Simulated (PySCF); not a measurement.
## Electronic structure of C2H16BNSi4 in real space

```yaml
atoms:
  - { symbol: C, position_ang: [3.2502, 0.2670, 0.8911] }
  - { symbol: C, position_ang: [2.4756, 1.2209, -0.0088] }
  - { symbol: Si, position_ang: [1.7614, 0.3551, -1.5517] }
  - { symbol: Si, position_ang: [0.4416, -1.4276, -0.8981] }
  - { symbol: Si, position_ang: [-1.1617, -0.8870, 0.7394] }
  - { symbol: N, position_ang: [-2.3825, -2.1012, 0.5178] }
  - { symbol: B, position_ang: [-1.8744, 0.8873, 0.4186] }
  - { symbol: Si, position_ang: [-3.5208, 1.2701, -0.5724] }
  - { symbol: H, position_ang: [3.6566, 0.7865, 1.7581] }
  - { symbol: H, position_ang: [2.6068, -0.5357, 1.2485] }
  - { symbol: H, position_ang: [4.0798, -0.1810, 0.3476] }
  - { symbol: H, position_ang: [3.1324, 2.0397, -0.3071] }
  - { symbol: H, position_ang: [1.6650, 1.6733, 0.5661] }
  - { symbol: H, position_ang: [2.9004, 0.0286, -2.4232] }
  - { symbol: H, position_ang: [0.9900, 1.3747, -2.2843] }
  - { symbol: H, position_ang: [-0.2124, -2.0108, -2.0815] }
  - { symbol: H, position_ang: [1.2790, -2.5494, -0.4264] }
  - { symbol: H, position_ang: [-0.4758, -1.0788, 2.0529] }
  - { symbol: H, position_ang: [-3.2711, -2.0081, 0.9824] }
  - { symbol: H, position_ang: [-2.1183, -3.0723, 0.4965] }
  - { symbol: H, position_ang: [-1.1977, 1.7966, 0.7361] }
  - { symbol: H, position_ang: [-4.1692, 2.5566, -0.2524] }
  - { symbol: H, position_ang: [-3.2594, 1.3293, -2.0235] }
  - { symbol: H, position_ang: [-4.6072, 0.2861, -0.4164] }
```

Geometry: GFN2-xTB.

All numbers below come from PBE0/pcSseg-1, SCF density, gas phase, non-relativistic in PySCF 2.14.0.

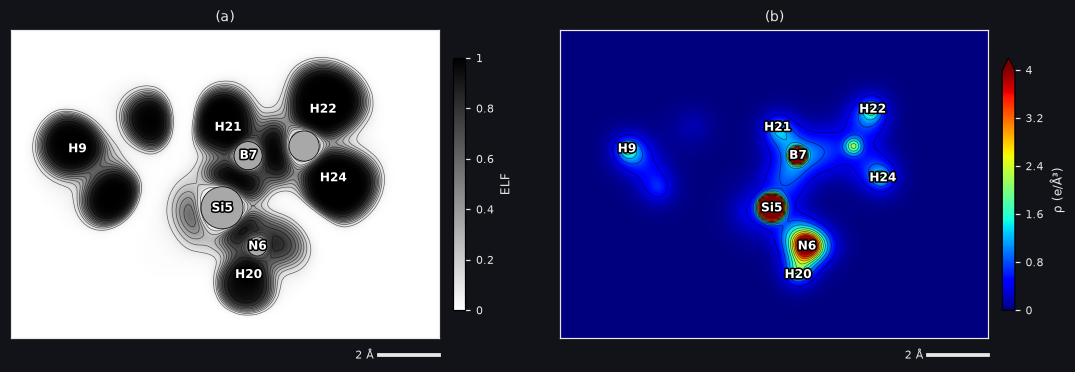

Figure 1. (a) ELF; (b) total electron density on the plane of atoms N6, Si5 and B7. Grey discs cover the atomic cores in the ELF map.

Read the bonding off the picture.

Answer. The section cuts through Si, N, B and H sites.
Si–N (1.74 Å): the density is about 1.1 e/Å³ at the midpoint; the ELF peaks at about 0.90 between the atoms, as expected for a shared but strongly polarised pair.
Si–B (1.94 Å): ρ at the midpoint is about 0.86 e/Å³; the ELF peaks at about 1 between the atoms; a covalent bond.
N–H (1.01 Å): the density is about 2.8 e/Å³ at the midpoint; the ELF climbs to about 1 towards the hydrogen, as it does in any bond to H; a covalent bond by its length.

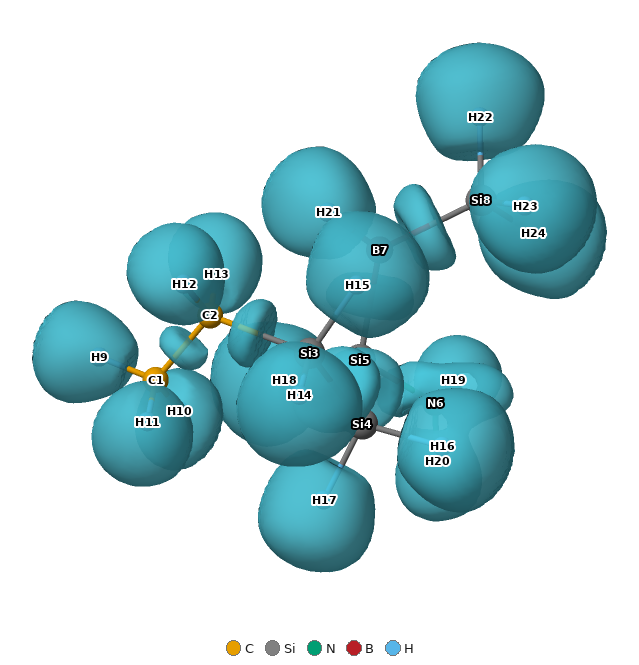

Figure 2. Isosurface of the electron localisation function at 0.8 (cyan), seen at an oblique angle. Core shells and regions of very low density are left out.

Identify the bonds, lone pairs and shells in this picture.

Answer. The ELF exceeds this value in two regions between bonded B–Si atoms (shared pairs), one region between bonded C–C atoms (shared pairs), one region between bonded C–Si atoms (shared pairs), two regions between bonded Si–Si atoms (shared pairs), 14 regions around hydrogen nuclei and one joined region spread over several atoms (H, N), in which their bonds and any lone pairs are merged.


C–C (1.52 Å): the ELF peaks at about 0.95 between the atoms; a covalent bond.

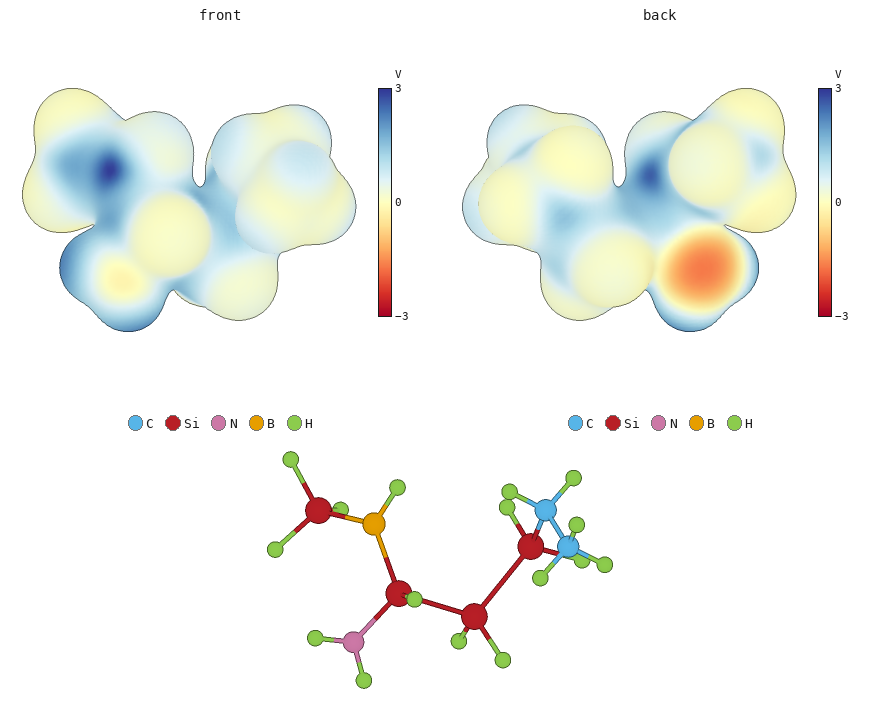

Figure 3. The electrostatic potential painted on the density surface at 0.004 e/bohr³, seen from the front and from behind; red is negative and blue positive. The bare structure is drawn below in the same view.

Where is the surface potential most negative and most positive?

Answer. The most negative region (about −1.6 V) lies over N6, the most positive (about +2.5 V) over B7. N6 is a likely acceptor of a hydrogen bond.

Time and hardware: the PBE0/pcSseg-1 NMR shielding run behind this (24 atoms in its input) took 3.8 min (wall time) on one thread of Intel Xeon at 2.5 GHz, with a peak memory of 1.1 GiB. The host was shared with other jobs, which can slow a run.
